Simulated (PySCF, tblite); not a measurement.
**C₄H₁₀BCl₂Ga: geometry, infrared bands and NMR shifts**

Aim: predict the infrared bands and NMR shifts of C₄H₁₀BCl₂Ga (`[CH3][Ga@H-]1[Cl+][B@@H-](C2CC2)[Cl+]1`).

Programs: tblite 0.8.0 and PySCF 2.14.0, with density-fitted response routines of our own. Each step states its level of theory. These are calculated values for one molecule in the gas phase, unless marked as measured. Atoms are numbered from 0 throughout.

## 1. The starting structure

18 atoms, charge 0, multiplicity 1; geometry from: force field or distance geometry start.

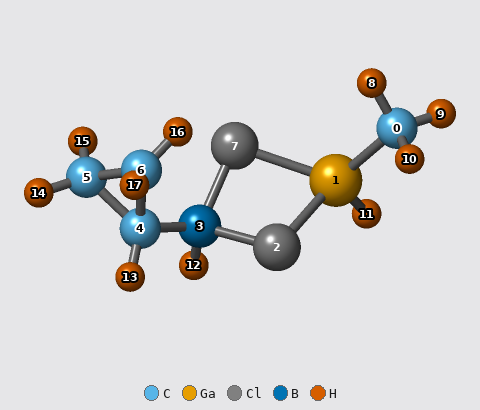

As it starts; carbon blue, gallium amber, chlorine grey, boron blue, hydrogen orange, atoms numbered.

## 2. Relaxing the molecule with GFN2-xTB

Job settings and geometry (Å):

```
{"job": {"kind": "relax", "xc": "GFN2-xTB", "basis": "xTB"}, "charge": 0, "multiplicity": 1}
C      3.425000     0.854600    -0.355100
Ga     2.250100    -0.738300    -0.235200
Cl     0.681300    -0.429400     1.252900
B     -0.626300    -1.151600     0.120200
C     -1.977300    -0.384900     0.377600
C     -2.882700     0.011600    -0.756000
C     -1.946400     1.043100    -0.172500
Cl     0.377600    -0.667300    -1.329100
H      2.994700     1.596400    -1.072500
H      4.432000     0.603800    -0.672300
H      3.432700     1.340100     0.649500
H      2.980400    -2.162200    -0.134100
H     -0.710100    -2.314500     0.366200
H     -2.393200    -0.518100     1.379100
H     -3.950900     0.188000    -0.470200
H     -2.716700    -0.334700    -1.770200
H     -1.075000     1.282100    -0.793500
H     -2.304000     1.787800     0.544500
```

Run with:

```bash
OMP_NUM_THREADS=1 python probes_run.py task.json out
```

One launch serves the whole session: the jobs run in the order shown.

Log:

```text
step      E/eV     max force
  0    -687.33896    2.547
  1    -687.61554    1.755
  2    -687.83829    0.756
  3    -687.90224    0.552
  4    -687.94363    0.562
  5    -687.97838    0.581
  6    -688.01121    0.496
  7    -688.03391    0.310
  8    -688.04921    0.308
  9    -688.06035    0.347
 10    -688.07042    0.286
 11    -688.07820    0.288
 12    -688.08498    0.262
 13    -688.09127    0.220
 14    -688.09652    0.231
 15    -688.10063    0.173
 16    -688.10381    0.113
 17    -688.10618    0.132
 18    -688.10803    0.107
 19    -688.10971    0.097
 20    -688.11144    0.110
 21    -688.11310    0.097
 22    -688.11447    0.089
 23    -688.11570    0.073
 24    -688.11717    0.105
 25    -688.11924    0.124
 26    -688.12173    0.136
 27    -688.12398    0.100
 28    -688.12552    0.082
 29    -688.12656    0.081
 30    -688.12753    0.086
 31    -688.12843    0.079
 32    -688.12914    0.067
 33    -688.12968    0.049
 34    -688.13017    0.058
 35    -688.13064    0.063
 36    -688.13107    0.050
 37    -688.13140    0.042
 38    -688.13163    0.040
 39    -688.13185    0.051
 40    -688.13216    0.059
 41    -688.13260    0.076
 42    -688.13312    0.066
 43    -688.13363    0.055
 44    -688.13416    0.068
 45    -688.13489    0.073
 46    -688.13611    0.122
 47    -688.13804    0.150
 48    -688.14057    0.146
 49    -688.14336    0.171
 50    -688.14639    0.158
 51    -688.14967    0.127
 52    -688.15273    0.137
 53    -688.15501    0.100
 54    -688.15673    0.105
 55    -688.15846    0.107
 56    -688.16039    0.120
 57    -688.16209    0.151
 58    -688.16430    0.115
 59    -688.16675    0.105
 60    -688.16898    0.121
 61    -688.17276    0.165
 62    -688.17723    0.171
 63    -688.18104    0.109
 64    -688.18338    0.097
 65    -688.18494    0.119
 66    -688.18671    0.105
 67    -688.18900    0.088
 68    -688.19057    0.075
 69    -688.19162    0.090
 70    -688.19267    0.075
 71    -688.19361    0.065
 72    -688.19441    0.059
 73    -688.19507    0.068
 74    -688.19570    0.073
 75    -688.19648    0.072
 76    -688.19743    0.073
 77    -688.19833    0.072
 78    -688.19896    0.070
 79    -688.19942    0.060
 80    -688.19986    0.051
 81    -688.20037    0.053
 82    -688.20082    0.053
 83    -688.20112    0.038
 84    -688.20135    0.040
 85    -688.20162    0.047
 86    -688.20194    0.043
 87    -688.20222    0.040
 88    -688.20242    0.027
 89    -688.20257    0.029
 90    -688.20274    0.032
 91    -688.20295    0.038
 92    -688.20317    0.038
 93    -688.20335    0.038
 94    -688.20346    0.022
 95    -688.20352    0.016
 96    -688.20355    0.011
 97    -688.20357    0.014
 98    -688.20360    0.014
 99    -688.20363    0.016
100    -688.20367    0.014
101    -688.20372    0.013
102    -688.20376    0.016
103    -688.20380    0.016
104    -688.20385    0.014
105    -688.20391    0.020
106    -688.20398    0.024
107    -688.20407    0.026
108    -688.20419    0.028
109    -688.20437    0.034
110    -688.20466    0.042
111    -688.20506    0.041
112    -688.20550    0.037
113    -688.20589    0.036
114    -688.20623    0.040
115    -688.20654    0.056
116    -688.20664    0.102
117    -688.20724    0.046
118    -688.20759    0.031
119    -688.20798    0.038
120    -688.20816    0.039
121    -688.20845    0.034
122    -688.20881    0.029
123    -688.20898    0.037
124    -688.20916    0.049
125    -688.20933    0.044
126    -688.20952    0.034
127    -688.20965    0.033
128    -688.20976    0.021
129    -688.20985    0.022
130    -688.20994    0.027
131    -688.21002    0.021
132    -688.21008    0.028
133    -688.21014    0.021
134    -688.21020    0.016
135    -688.21024    0.013
136    -688.21027    0.011
137    -688.21029    0.011
138    -688.21031    0.012
139    -688.21033    0.011
140    -688.21036    0.015
141    -688.21041    0.018
142    -688.21048    0.021
143    -688.21057    0.028
144    -688.21067    0.027
145    -688.21077    0.018
146    -688.21087    0.020
147    -688.21094    0.020
148    -688.21099    0.014
149    -688.21102    0.012
150    -688.21104    0.010
151    -688.21106    0.012
152    -688.21108    0.009
```

Hardware: 1 thread of Arm Neoverse N1, shared host.

Along the way: (not every step is listed)

```csv
step,energy from step 0 (eV),largest force (eV/Å)
0,0.0000,2.5473
1,-0.2766,1.7552
2,-0.4993,0.7560
3,-0.5633,0.5516
4,-0.6047,0.5620
5,-0.6394,0.5807
6,-0.6722,0.4965
7,-0.6949,0.3101
8,-0.7102,0.3081
21,-0.7741,0.0969
34,-0.7912,0.0578
47,-0.7991,0.1497
60,-0.8300,0.1210
73,-0.8561,0.0675
86,-0.8630,0.0428
99,-0.8647,0.0164
112,-0.8665,0.0375
125,-0.8704,0.0443
138,-0.8714,0.0116
147,-0.8720,0.0205
148,-0.8720,0.0140
149,-0.8721,0.0116
150,-0.8721,0.0098
151,-0.8721,0.0116
152,-0.8721,0.0088
```

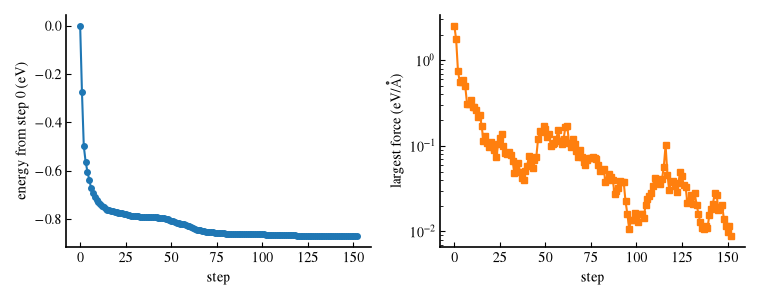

Energy and force, step by step.

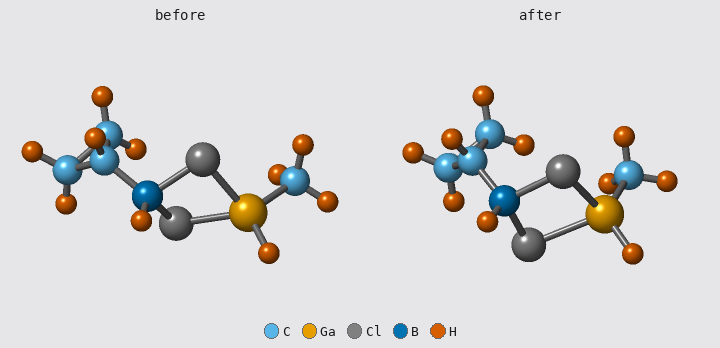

Before and after, at one scale.

Close pairs (by a distance rule), those that changed most:

```csv
bond,before (Å),after (Å),change (Å)
Ga1–Cl7,2.170,2.301,+0.131
Ga1–Cl2,2.184,2.293,+0.109
B3–Cl7,1.828,1.884,+0.056
Cl2–B3,1.875,1.922,+0.047
C0–Ga1,1.983,2.025,+0.042
C5–H14,1.120,1.079,-0.040
Ga1–H11,1.603,1.564,-0.039
C0–H8,1.118,1.094,-0.024
```

The end geometry stands in the next job.

## 3. Infrared spectrum with GFN2-xTB

Job settings and geometry (Å):

```
{"job": {"kind": "ir", "xc": "GFN2-xTB", "basis": "xTB"}, "charge": 0, "multiplicity": 1}
C      2.678645     1.066521    -0.542813
Ga     2.148758    -0.854155    -0.181860
Cl     0.703860    -1.140102     1.575627
B     -0.717102    -1.529588     0.341489
C     -1.766878    -0.336720     0.392132
C     -2.318795     0.329782    -0.841963
C     -1.368461     1.072406     0.036518
Cl     0.244797    -1.536215    -1.278787
H      2.226812     1.430061    -1.470480
H      3.760926     1.182723    -0.634134
H      2.340010     1.716813     0.269400
H      3.081696    -2.109761    -0.177620
H     -1.116696    -2.614837     0.568493
H     -2.476413    -0.408820     1.211070
H     -3.356997     0.625040    -0.840291
H     -1.969869    -0.007824    -1.806234
H     -0.359143     1.233863    -0.328264
H     -1.743910     1.887131     0.637023
```

Log:

```text
mode    cm-1     km/mol
  1      51.4      0.37
  2      58.8      0.08
  3      89.4      0.19
  4     103.8      0.21
  5     116.1      2.29
  6     156.4      0.63
  7     166.2      6.45
  8     200.6     14.96
  9     221.8     22.94
 10     302.5      3.60
 11     308.8     28.69
 12     409.4      5.12
 13     445.3     46.80
 14     506.4     91.84
 15     510.1     59.48
 16     526.3    100.32
 17     591.9     13.81
 18     648.9    110.18
 19     678.7    202.92
 20     790.4      3.98
 21     816.1      4.14
 22     861.5      2.62
 23     953.4     54.52
 24     973.8     75.01
 25    1005.0     53.02
 26    1023.6     10.75
 27    1066.2      3.39
 28    1072.8      6.89
 29    1100.4     58.34
 30    1114.2      6.67
 31    1160.4      0.58
 32    1254.3      1.82
 33    1285.7      7.40
 34    1356.2     13.17
 35    1442.0      0.28
 36    1444.7      0.20
 37    1447.5      0.57
 38    1489.3      0.25
 39    1637.9    344.01
 40    2571.3     79.04
 41    2935.2     16.04
 42    2936.9     15.96
 43    2957.7     20.72
 44    3013.6     34.51
 45    3023.7     34.99
 46    3085.6      6.83
 47    3088.5     28.52
 48    3101.6     68.28
```

The strongest bands and the atoms that carry them (share of the mass-weighted mode):

```csv
cm⁻¹,km/mol,atoms
506,91.8,"B3 57 %, H11 13 %"
526,100.3,"H11 75 %, H9 12 %"
649,110.2,"H8 42 %, H10 32 %, C0 16 %"
679,202.9,"H9 37 %, H11 20 %, H10 17 %, C0 16 %"
974,75.0,"H12 62 %, C4 11 %"
1638,344.0,H11 98 %
2571,79.0,H12 92 %
3102,68.3,"H14 35 %, H17 27 %, H15 27 %"
```

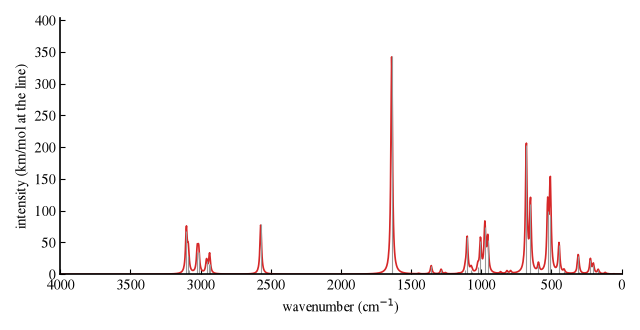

The infrared spectrum from these modes, unscaled. Lines are broadened to a width of 14 cm⁻¹ (Lorentzian).

## 4. NMR shieldings: PBE0/pcSseg-1

Same as in step 3 but for these lines:

```diff
@@ -1,2 +1,2 @@
-{"job": {"kind": "ir", "xc": "GFN2-xTB", "basis": "xTB"}, "charge": 0, "multiplicity": 1}
+{"job": {"kind": "nmr", "xc": "PBE0", "basis": "pcSseg-1"}, "charge": 0, "multiplicity": 1}
 C      2.678645     1.066521    -0.542813
```

With the program's defaults for keys left out, this is: GIAO PBE0/pcSseg-1 NMR shielding, non-relativistic, gas phase.

Log:

```text
coarse grid: 70672 points
cycle   1  E = -3027.4358382264  dE =  3.681e-01  |g| = 1.057e+00  |ddm| = 3.886e+00
cycle   2  E = -3027.3600454405  dE =  7.579e-02  |g| = 1.265e+00  |ddm| = 1.387e+00
cycle   3  E = -3027.5575630465  dE = -1.975e-01  |g| = 7.493e-02  |ddm| = 8.659e-01
cycle   4  E = -3027.5584346713  dE = -8.716e-04  |g| = 2.089e-02  |ddm| = 8.296e-02
cycle   5  E = -3027.5585364390  dE = -1.018e-04  |g| = 5.695e-03  |ddm| = 2.610e-02
cycle   6  E = -3027.5585438926  dE = -7.454e-06  |g| = 1.496e-03  |ddm| = 6.693e-03
final grid: 146544 points
cycle   7  E = -3027.5586048214  dE =  1.333e-07  |g| = 1.743e-03  |ddm| = 3.920e-03
cycle   8  E = -3027.5586043090  dE =  5.123e-07  |g| = 2.246e-03  |ddm| = 3.833e-03
cycle   9  E = -3027.5586056000  dE = -1.291e-06  |g| = 1.424e-04  |ddm| = 2.157e-03
cycle  10  E = -3027.5586056048  dE = -4.836e-09  |g| = 1.918e-05  |ddm| = 1.716e-04
cycle  11  E = -3027.5586056049  dE = -7.503e-11  |g| = 4.914e-06  |ddm| = 2.022e-05
converged SCF energy = -3027.5586056049

GIAO shielding tensors (ppm)
atom      isotropic    diamagn.    paramagn.     s11        s22        s33       span
  0 C      183.142     253.715     -70.573    173.643    178.167    197.617     23.975
  1 Ga    1406.059    2636.295   -1230.237   1170.722   1261.496   1785.957    615.235
  2 Cl     878.284    1150.271    -271.986    703.761    926.898   1004.193    300.432
  3 B       93.674     186.172     -92.498     72.750    100.715    107.556     34.806
  4 C      178.865     252.995     -74.130    139.286    176.225    221.083     81.797
  5 C      178.595     255.508     -76.913    153.669    176.027    206.088     52.419
  6 C      182.812     248.885     -66.073    157.036    176.068    215.331     58.295
  7 Cl     926.124    1150.336    -224.212    725.188   1009.979   1043.206    318.017
  8 H       31.125      31.033       0.092     26.050     29.821     37.504     11.455
  9 H       31.149      27.122       4.028     25.836     27.449     40.164     14.328
 10 H       30.979      31.588      -0.608     25.941     29.849     37.148     11.207
 11 H       25.924      27.245      -1.321     19.063     20.695     38.014     18.950
 12 H       27.159      29.061      -1.903     25.155     25.702     30.618      5.463
 13 H       31.428      31.480      -0.052     24.222     27.648     42.413     18.191
 14 H       31.031      30.426       0.605     24.638     25.959     42.498     17.860
 15 H       31.218      32.523      -1.305     23.943     31.781     37.930     13.987
 16 H       31.364      33.011      -1.648     24.095     29.335     40.660     16.565
 17 H       31.067      30.579       0.488     24.646     26.629     41.927     17.281
```

Wall time 93 s (1 thread of Arm Neoverse N1, shared host); peak memory 0.95 GiB.

The references, computed at this level on geometries of the same kind, shield at (ppm): 1H TMS 31.72, 13C TMS 186.9, 11B BF3·OEt2 100.1, 35Cl HCl 950. Their shielding less the atom's gives the shift. The references are single molecules in the gas phase. Atoms listed in one row are averaged.

```csv
atoms,environment,σ (ppm),δ (ppm)
C4,three-membered-ring carbon,178.9,8.1
"C5, C6",three-membered-ring carbon,180.7,6.2
C0,methyl carbon bonded to Ga,183.1,3.8
H11,"hydrogen on a Ga bonded to C, 2 Cl, in a 4-membered ring",25.92,5.79
H12,"hydrogen on a boron bonded to C, 2 Cl, in a 4-membered ring",27.16,4.56
"H14, H17",hydrogen on a three-membered-ring carbon,31.05,0.67
"H8, H9, H10",hydrogen on a methyl carbon bonded to Ga,31.08,0.63
"H15, H16",hydrogen on a three-membered-ring carbon,31.29,0.43
H13,hydrogen on a three-membered-ring carbon,31.43,0.29
Ga1,"Ga bonded to C, 2 Cl, H, in a 4-membered ring",1406,–
"Cl2, Cl7","chlorine bonded to B, Ga, in a 4-membered ring",902,48
B3,"boron bonded to C, 2 Cl, H, in a 4-membered ring",93.7,6.4
```

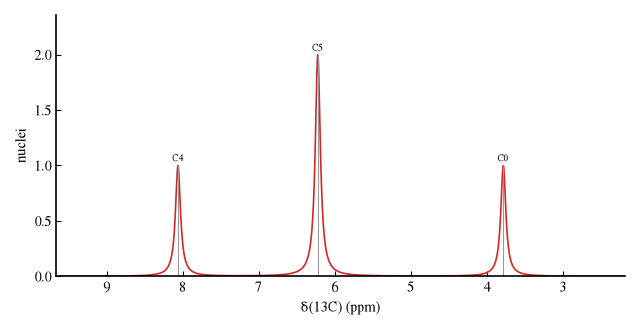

13C lines at the computed shifts, without couplings. Lines are broadened to a width of 0.08 ppm (Lorentzian).

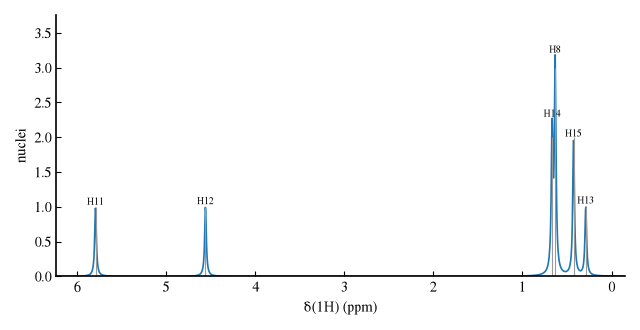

1H lines at the computed shifts, without couplings. Lines are broadened to a width of 0.02 ppm (Lorentzian).

Charges from the same density, by scheme (e):

```csv
atoms,Mulliken,IAO,Hirshfeld,ESP fit
C0,-0.69,-0.71,-0.24,-0.44
Ga1,0.69,0.60,0.39,0.66
"Cl2, Cl7",-0.25,-0.04,0.02,-0.11
B3,0.21,-0.07,0.05,0.00
C4,-0.42,-0.26,-0.13,-0.07
"C5, C6",-0.21,-0.28,-0.10,-0.31
```

Mulliken charges:

C0 -0.69; Ga1 0.69; Cl2 -0.25; B3 0.21; C4 -0.42; C5 -0.20; C6 -0.22; Cl7 -0.25; H8 0.15; H9 0.15; H10 0.15; H11 -0.07; H12 0.10; H13 0.14; H14 0.13; H15 0.13; H16 0.15; H17 0.12

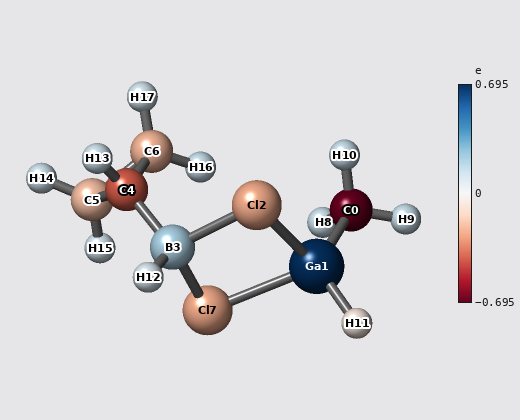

Mulliken charges, as colours on the atoms.

Mayer bond orders: C0–Ga1 0.93, Ga1–Cl2 0.51, Cl2–B3 0.64, B3–C4 0.96, C4–C5 0.96, C5–C6 0.98, B3–Cl7 0.68, Cl7–Ga1 0.48, C6–C4 0.95.

Ring of atoms C4, C5, C6: NICS(0) -44.9, NICS(1) -8.9, NICS(1)zz -26.1 ppm (means of both faces).

In rings of three or four atoms NICS is ruled by the nearby σ bonds, so it says little on aromaticity.

## 5. What came out

| quantity | value |
| --- | --- |
| strongest single infrared mode (GFN2-xTB) | 1638 cm⁻¹, 344 km/mol |
| zero-point energy (GFN2-xTB) | 80.2 kcal/mol |
| 13C shifts against TMS (PBE0/pcSseg-1, means over atoms taken as alike) | 8.1, 6.2, 3.8 ppm |
| 1H shifts against TMS (PBE0/pcSseg-1, means over atoms taken as alike) | 5.79, 4.56, 0.67, 0.63, 0.43, 0.29 ppm |
| 35Cl shifts against HCl (PBE0/pcSseg-1, means over atoms taken as alike) | 48 ppm |
| 11B shifts against BF3·OEt2 (PBE0/pcSseg-1) | 6.4 ppm |
| shieldings of Ga (PBE0/pcSseg-1) | Ga1 1406.1 ppm |

**Reading.** The optimisation took 152 steps and gained 0.872 eV; among the close pairs (by a distance rule), Ga1–Cl7 changed most, from 2.170 to 2.301 Å. No mode is imaginary among the 48: a minimum at this level. The strongest single mode, at 1638 cm⁻¹, moves mainly H11. GFN2-xTB is a fitted tight-binding method: band positions and strengths are rough. Its intensities can rank the bands wrongly. At PBE0/pcSseg-1: The largest span, 615 ppm, is at Ga1, where the paramagnetic term is -1230 ppm. Spin-orbit coupling is left out, which matters for shieldings and couplings at and beside the heavy atoms.
